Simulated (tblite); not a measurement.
# C3H3LiO2 (SMILES [Li-]1[O]C=CC=[O+]1) at IPEA1-xTB

Aim: the energy change on altering one bond length of C3H3LiO2 at IPEA1-xTB, from 2 runs. 

The calculation is run with tblite 0.8.0.

18 further runs of the same task are left out: 18 set aside as unsound or not needed.

## 1. Starting point

The species is C3H3LiO2 (9 atoms), meant as a singlet with charge 0. SMILES: `[Li-]1[O]C=CC=[O+]1`. The shape comes from GFN2-xTB, which is rough for such elements, and wasn't checked as a minimum.

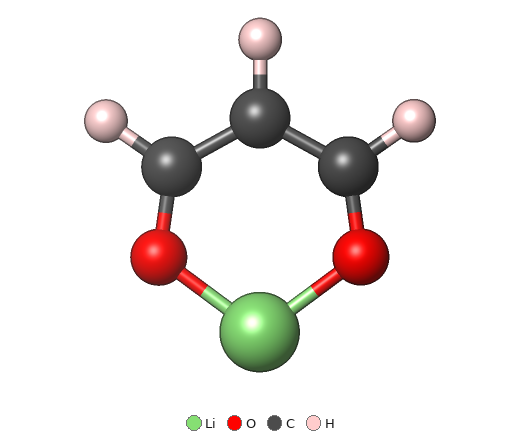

Viewed from a chosen angle; lithium green, oxygen red, carbon dark grey, hydrogen pink.

## 2. Energy and gradient at IPEA1-xTB

molecule.xyz reads:

```xyz
9

Li     0.051900     0.870460    -1.963170
O      1.085480    -0.386040    -1.368840
C      0.922660    -0.782680    -0.193080
C     -0.018460    -0.319130     0.719330
C     -0.928730     0.686660     0.410980
O     -1.032670     1.294820    -0.677240
H      1.596360    -1.585740     0.156040
H     -0.044270    -0.756090     1.704730
H     -1.632270     0.977730     1.211260
```

run.py reads:

```python
# IPEA1-xTB energy and gradient
import json
import numpy as np
from tblite.interface import Calculator
from tblite.interface import symbols_to_numbers

symbols = list(map(str, np.loadtxt("molecule.xyz", skiprows=2, usecols=0, dtype=str, ndmin=1)))
numbers = np.array(symbols_to_numbers(symbols))
positions = np.loadtxt("molecule.xyz", skiprows=2, usecols=(1, 2, 3), ndmin=2) / 0.529177210903

calculator = Calculator("IPEA1-xTB", numbers, positions, charge=0, uhf=0)
calculator.set("verbosity", 0)
calculator.set("accuracy", 0.1)
calculator.add("spin-polarization", 1.0)
res = calculator.singlepoint()

print(f"total energy: {res.get('energy') * 2625.4996:.8f} kJ/mol")
eps = np.atleast_2d(res.get("orbital-energies")) * 27.211386
occ = np.atleast_2d(res.get("orbital-occupations"))
filled = occ.sum(axis=0) if eps.shape[0] == 1 else occ[0]
homo = np.nonzero(filled > 0.5)[0].max()
print(f"HOMO {eps[0, homo]:.4f} eV")
if homo + 1 < eps.shape[1]:
    print(f"LUMO {eps[0, homo + 1]:.4f} eV, gap {eps[0, homo + 1] - eps[0, homo]:.4f} eV")
mu = res.get("dipole") * 2.541746
print(f"Dipole moment: {np.linalg.norm(mu):.4f} D, components " + " ".join(f"{c:.4f}" for c in mu))
q = res.get("charges")
g = res.get("gradient")
print("atom     charge      dE/dx        dE/dy        dE/dz   (Eh/bohr)")
for i, s in enumerate(symbols):
    print(f"{s:<2}{i + 1:<3} {q[i]:9.4f} {g[i, 0]:12.7f} {g[i, 1]:12.7f} {g[i, 2]:12.7f}")
print(f"gradient norm {np.linalg.norm(g):.6f} Eh/bohr")
out = {k: np.asarray(res.get(k)).tolist() for k in ("energy", "gradient", "charges", "dipole", "orbital-energies", "orbital-occupations")}
out.update(symbols=symbols, positions=(positions * 0.529177210903).tolist())
json.dump(out, open("results.json", "w"))
```

Command:

```
$ python run.py
```

Log:

```text
total energy: -49116.01340498 kJ/mol
HOMO -10.6891 eV
LUMO -7.8562 eV, gap 2.8329 eV
Dipole moment: 0.4087 D, components 0.0060 0.1675 -0.3727
atom     charge      dE/dx        dE/dy        dE/dz   (Eh/bohr)
Li1      0.4590    0.0002719    0.0015119   -0.0037911
O 2     -0.3525    0.0089277   -0.0092864    0.0016900
C 3      0.1061   -0.0048910    0.0041619    0.0014067
C 4     -0.0907    0.0002204   -0.0016357    0.0029649
C 5      0.1064    0.0043495   -0.0031718   -0.0021833
O 6     -0.3520   -0.0092109    0.0049472    0.0080988
H 7      0.0427    0.0006878    0.0003698   -0.0023640
H 8      0.0382    0.0000740    0.0017702   -0.0038961
H 9      0.0428   -0.0004294    0.0013328   -0.0019259
gradient norm 0.021888 Eh/bohr
```

Run time: 0.37 s. Hardware: 1 thread of Intel Xeon at 2.50GHz (Skylake/Cascade Lake), shared host.

## 3. The distorted shape, same level

input.xyz reads:

```xyz
9

Li    -0.049179     0.990947    -2.015550
O      0.984401    -0.265553    -1.421220
C      0.821581    -0.662193    -0.245460
C     -0.119539    -0.198643     0.666950
C     -1.029809     0.807147     0.358600
O     -1.133749     1.415307    -0.729620
H      1.596360    -1.585740     0.156040
H     -0.145349    -0.635603     1.652350
H     -1.733349     1.098217     1.158880
```

calc.py reads:

```python
import json
import numpy as np
from ase.io import read
from tblite.ase import TBLite
from ase.units import kcal, mol as mol_
from ase.units import Debye

system = read("input.xyz")
start = system.get_positions()

system.calc = TBLite(method="IPEA1-xTB", accuracy=0.1, spin_polarization=1.0)
print(f"Potential energy: {system.get_potential_energy() / (kcal / mol_):.6f} kcal/mol")
print(f"Dipole: {np.linalg.norm(system.get_dipole_moment()) / Debye:.4f} D")
print("Charges:", np.round(system.get_charges(), 4))
print("Forces (eV/angstrom):")
for a, F in zip(system, system.get_forces()):
    print(f"{a.symbol:<2} {F[0]:11.6f} {F[1]:11.6f} {F[2]:11.6f}")
json.dump(dict(energy=system.get_potential_energy(), forces=system.get_forces().tolist(), dipole=system.get_dipole_moment().tolist(), charges=system.get_charges().tolist(),
               symbols=system.get_chemical_symbols(), start=start.tolist(), final=system.positions.tolist()), open("results.json", "w"))
```

Command:

```
$ python calc.py
```

Log:

```text
------------------------------------------------------------
  cycle        total energy    energy error   density error
------------------------------------------------------------
      1     -18.26824745568  -1.8486623E+01   4.1215182E-01
      2     -18.45987329630  -1.9162584E-01   2.7528357E-01
      3     -18.51479381224  -5.4920516E-02   1.8934972E-01
      4     -18.68038671537  -1.6559290E-01   3.5586699E-02
      5     -18.69207214666  -1.1685431E-02   1.0855234E-02
      6     -18.69287839949  -8.0625284E-04   3.2839671E-03
      7     -18.69296988499  -9.1485497E-05   1.6853112E-03
      8     -18.69299619034  -2.6305351E-05   6.8168335E-04
      9     -18.69300045816  -4.2678221E-06   2.7531975E-04
     10     -18.69300112034  -6.6217754E-07   9.3736906E-05
     11     -18.69300121053  -9.0185889E-08   1.1632915E-05
     12     -18.69300121190  -1.3746373E-09   1.7715544E-06
------------------------------------------------------------

 total:                                   0.020 sec
Potential energy: -11730.035356 kcal/mol
Dipole: 0.6914 D
Charges: [ 0.4607 -0.3452  0.1124 -0.0874  0.1078 -0.3509  0.021   0.0368  0.045 ]
Forces (eV/angstrom):
Li    0.000602   -0.095451    0.203275
O    -0.362012   -0.046249    0.834316
C     2.288172   -2.349515    0.359826
C     0.311231   -0.253268   -0.084712
C    -0.190697    0.179095    0.011408
O     0.463721   -0.261723   -0.380785
H    -2.552276    3.001841   -1.228739
H    -0.013157   -0.081145    0.198204
H     0.054416   -0.093585    0.087206
```

Run time: 1.4 s. Hardware: 1 thread of Intel Xeon at 2.50GHz (Skylake/Cascade Lake), shared host; peak memory 0.09 GiB.

## 4. What came out

At IPEA1-xTB:

| quantity | value |
| --- | --- |
| first shape: total energy | -18.70730 Eh |
| first shape: dipole moment | 0.41 D |
| first shape: HOMO energy | -10.69 eV |
| first shape: LUMO energy | -7.86 eV |
| first shape: HOMO–LUMO gap | 2.83 eV |
| first shape: largest force on an atom | 0.680 eV/Å |
| distorted shape: total energy | -18.69300 Eh |
| distorted shape: dipole moment | 0.69 D |
| distorted shape: largest force on an atom | 4.127 eV/Å |
| energy change with the C3–H7 bond stretched from 1.105 to 1.271 Å | 0.389 eV |

What this shows: With the C3–H7 bond stretched from 1.105 to 1.271 Å the energy rises by 0.39 eV (37.5 kJ/mol). The first shape isn't relaxed at this level, so the change isn't measured from a minimum. The largest force (first shape) is 0.68 eV/Å: the shape isn't a stationary point for this species at this level.
